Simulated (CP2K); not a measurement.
# Isobutane: C 1s absorption

Isobutane (C₄H₁₀) as a free molecule: its C 1s excitations, computed by linear-response time-dependent DFT in CP2K (PBE with 45 % exact exchange, aug-cc-pVDZ basis) at a relaxed geometry; the core level is corrected by the GW2X method. Each line is drawn as a Gaussian of 0.4 eV full width. Dashed lines mark the ionisation thresholds.

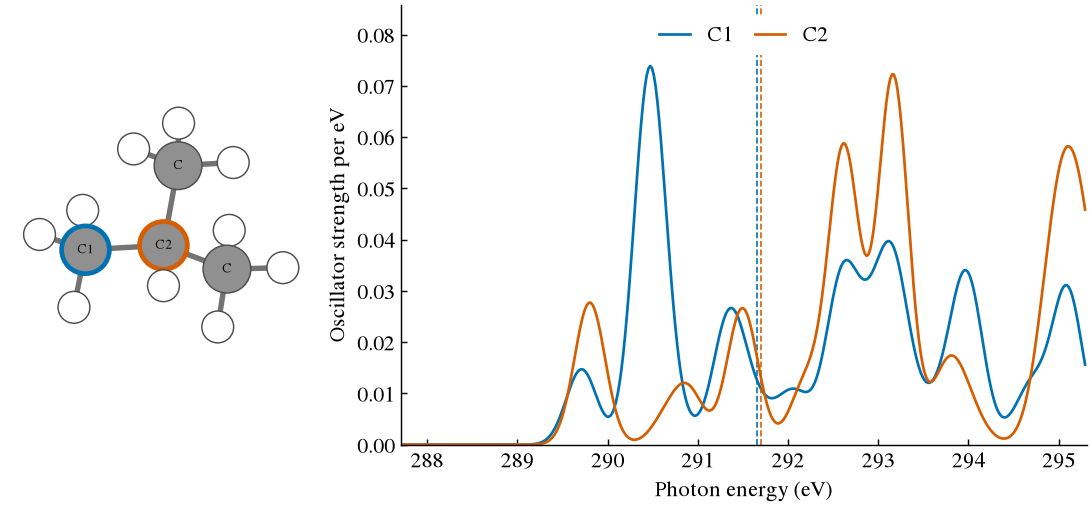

The first maxima lie at 289.7 eV, a weak one, for C1 (bonded to C and three H) and 289.8 eV for C2 (bonded to three C and H). Their ionisation energies agree to within 0.1 eV. C1 stands for three atoms with the same bonds; the curves are for one atom. Against measured spectra such C 1s lines come out up to 2.5 eV too high, by how much varies from molecule to molecule. Vibrations aren't included. Above the threshold the continuum is cut into single lines by the finite basis, so their positions mean little.

Measured cost: 28 s on 2 threads of Arm Neoverse V1, shared host (CP2K, core-level spectrum, PBEh(45%), all-electron, C4H10, 14 atoms, basis aug-cc-pVDZ).
